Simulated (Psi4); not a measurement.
**C2H2O2 (glyoxal) at TPSS/aug-cc-pVDZ**

Aim: the energy change on altering one bond length of C2H2O2 (glyoxal) at TPSS/aug-cc-pVDZ, from 2 runs. 

Program for the calculation: Psi4 1.11.

## Step 1: Starting point

The species is C2H2O2 (6 atoms), meant as a singlet with charge 0. As SMILES, `O=CC=O`. Geometry: relaxed at PBE0-D4/def2-TZVP. This is one conformer, not always the lowest.

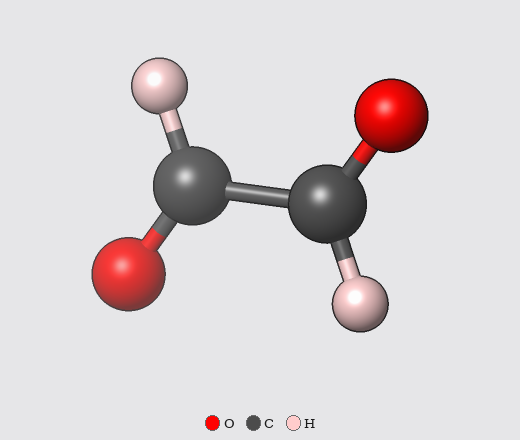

Viewed from a chosen angle; oxygen red, carbon dark grey, hydrogen pink.

## Step 2: The energy at TPSS/aug-cc-pVDZ

The input, job.dat:

```
memory 2200 MB

molecule geom {
  0 1
  O
  C 1 r2
  C 2 r3 1 a3
  O 3 r4 2 a4 1 d4
  H 2 r5 1 a5 3 d5
  H 3 r6 4 a6 2 d6

  r2 = 1.19741
  r3 = 1.519031
  a3 = 121.49025
  r4 = 1.197409
  a4 = 121.48966
  d4 = 179.82469
  r5 = 1.108086
  a5 = 123.70441
  d5 = 179.9751
  r6 = 1.108081
  a6 = 123.70476
  d6 = 179.97413
  symmetry c1
  no_reorient
  no_com
}

set puream true
set e_convergence 1e-09
set d_convergence 1e-08
set scf_type pk
set dft_radial_points 99
set dft_spherical_points 590

energy_value, wavefunction = energy('tpss/aug-cc-pVDZ', return_wfn=True)
print_variables()
```

Launch:

```console
psi4 job.dat job.out -n 1
```

job.out:

```text
[...]
  Running in c1 symmetry.
[...]
  Nuclear repulsion =  102.357901277079762
[...]
  Multiplicity = 1
[...]
  Nalpha       = 15
  Nbeta        = 15
[...]
    Number of basis functions: 110
[...]
   @RKS iter   1:  -227.67900986935598   -3.44152e-01   6.13724e-03 ADIIS/DIIS
[...]
   @RKS iter  11:  -227.88915592063773   -2.38742e-12   3.22553e-09 DIIS
[...]
    Orbital Energies [Eh]
    ---------------------
    Doubly Occupied:
       1A    -18.949604     2A    -18.949600     3A    -10.115830
       4A    -10.115720     5A     -1.036598     6A     -1.023712
       7A     -0.664603     8A     -0.560329     9A     -0.462211
      10A     -0.449903    11A     -0.422001    12A     -0.418190
      13A     -0.373406    14A     -0.291047    15A     -0.233769
[...]
  @RKS Final Energy:  -227.88915592063773
   => Energetics <=
    Nuclear Repulsion Energy =            102.3579012770797618
    One-Electron Energy =                -512.6671219044591226
    Two-Electron Energy =                 211.1605341895493098
    DFT Exchange-Correlation Energy =     -28.7404694828076650
    Empirical Dispersion Energy =           0.0000000000000000
    VV10 Nonlocal Energy =                  0.0000000000000000
    Total Energy =                       -227.8891559206377337
[...]
 Multipole Moments:
 ------------------------------------------------------------------------------------
     Multipole            Electronic (a.u.)      Nuclear  (a.u.)        Total (a.u.)
 ------------------------------------------------------------------------------------
 L = 1.  Multiply by 2.5417464519 to convert [e a0] to [Debye]
 Dipole X            :          0.0014782           -0.0036539           -0.0021757
 Dipole Y            :         -0.0000088           -0.0000020           -0.0000108
 Dipole Z            :         -0.0000068            0.0000113            0.0000045
 Magnitude           :                                                    0.0021757
[...]
```

It took 29 s on 1 thread of AMD EPYC 9R45 (Zen 5), shared host; peak memory 0.96 GiB.

## Step 3: The distorted shape, same level

The input, c2h2o2.xyz:

```xyz
6
C2H2O2
O      0.972757    -1.596726    -1.467238
C      0.356987    -0.972056    -0.652128
C     -0.689613    -1.632326     0.228852
O     -1.303183    -1.008276     1.046092
H      0.661710     1.415330    -0.264310
H     -0.829713    -2.717036     0.051032
```

The input, run.py:

```python
import psi4

psi4.set_memory(2200000000)
psi4.set_num_threads(1)
psi4.set_output_file('output.dat', False)

with open('c2h2o2.xyz') as f:
    atoms = ''.join(f.readlines()[2:])
molecule = psi4.geometry('0 1\n' + atoms + 'symmetry c1')

psi4.set_options({
    'puream': True,
    'e_convergence': 1e-09,
    'd_convergence': 1e-08,
    'scf_type': 'pk',
    'dft_radial_points': 99,
    'dft_spherical_points': 590,
})

e, wfn = psi4.energy("tpss/aug-cc-pVDZ", molecule=molecule, return_wfn=True)
psi4.oeprop(wfn, "QUADRUPOLE", "LOWDIN_CHARGES", "MAYER_INDICES", title="TPSS")
print('E =', round(e, 9))
```

Launch:

```console
python run.py
```

output.dat:

```text
[...]
  Running in c1 symmetry.
[...]
  Nuclear repulsion =   99.108714759785570
[...]
  Multiplicity = 1
[...]
  Nalpha       = 15
  Nbeta        = 15
[...]
    Number of basis functions: 110
[...]
   @RKS iter   1:  -227.29791324781888   -1.47990e-01   7.25912e-03 ADIIS/DIIS
[...]
   @RKS iter  15:  -227.74956249777696   -3.38218e-12   3.29258e-09 DIIS
[...]
    Orbital Energies [Eh]
    ---------------------
    Doubly Occupied:
       1A    -19.004707     2A    -18.977400     3A    -10.156292
       4A    -10.154435     5A     -1.071420     6A     -1.052574
       7A     -0.686576     8A     -0.549182     9A     -0.487456
      10A     -0.460959    11A     -0.447679    12A     -0.401283
      13A     -0.397056    14A     -0.295491    15A     -0.226942
[...]
  @RKS Final Energy:  -227.74956249777696
   => Energetics <=
    Nuclear Repulsion Energy =             99.1087147597855704
    One-Electron Energy =                -505.4370107881825334
    Two-Electron Energy =                 207.0921102527776156
    DFT Exchange-Correlation Energy =     -28.5133767221576271
    Empirical Dispersion Energy =           0.0000000000000000
    VV10 Nonlocal Energy =                  0.0000000000000000
    Total Energy =                       -227.7495624977769637
[...]
 Multipole Moments:
 ------------------------------------------------------------------------------------
     Multipole            Electronic (a.u.)      Nuclear  (a.u.)        Total (a.u.)
 ------------------------------------------------------------------------------------
 L = 1.  Multiply by 2.5417464519 to convert [e a0] to [Debye]
 Dipole X            :         -0.3876751            0.1478060           -0.2398691
 Dipole Y            :         -2.2503439            1.1788842           -1.0714597
 Dipole Z            :         -0.2597629            0.1888940           -0.0708689
 Magnitude           :                                                    1.1002661
 L = 2.  Multiply by 1.3450342976 to convert [e a0^2] to [Debye ang]
 Quadrupole XX       :       -108.5873119           89.7428743          -18.8444376
 Quadrupole XY       :          0.5890729           -0.3623746            0.2266983
[...]
```

Standard output:

```text
E = -227.749562498
```

It took 35 s on 1 thread of AMD EPYC 9R45 (Zen 5), shared host; peak memory 0.95 GiB.

## Step 4: What came out

At TPSS/aug-cc-pVDZ:

| quantity | value |
| --- | --- |
| first shape: total energy | -227.88916 Eh |
| first shape: dipole moment | 0.01 D |
| first shape: HOMO energy | -6.36 eV |
| first shape: LUMO energy | -4.12 eV |
| first shape: HOMO–LUMO gap | 2.24 eV |
| distorted shape: total energy | -227.74956 Eh |
| distorted shape: dipole moment | 2.80 D |
| distorted shape: HOMO energy | -6.18 eV |
| distorted shape: LUMO energy | -4.77 eV |
| distorted shape: HOMO–LUMO gap | 1.41 eV |
| energy change with the C2–H5 bond stretched from 1.108 to 2.438 Å | 3.799 eV |

**Reading.** One bond (distorted shape) is far stretched, which a spin-restricted single reference describes badly; a broken-symmetry solution may lie lower. With the C2–H5 bond stretched from 1.108 to 2.438 Å the energy rises by 3.80 eV (367 kJ/mol). The first shape isn't relaxed at this level, so the change isn't measured from a minimum. A restricted reference can't describe the breaking bond well at this length.
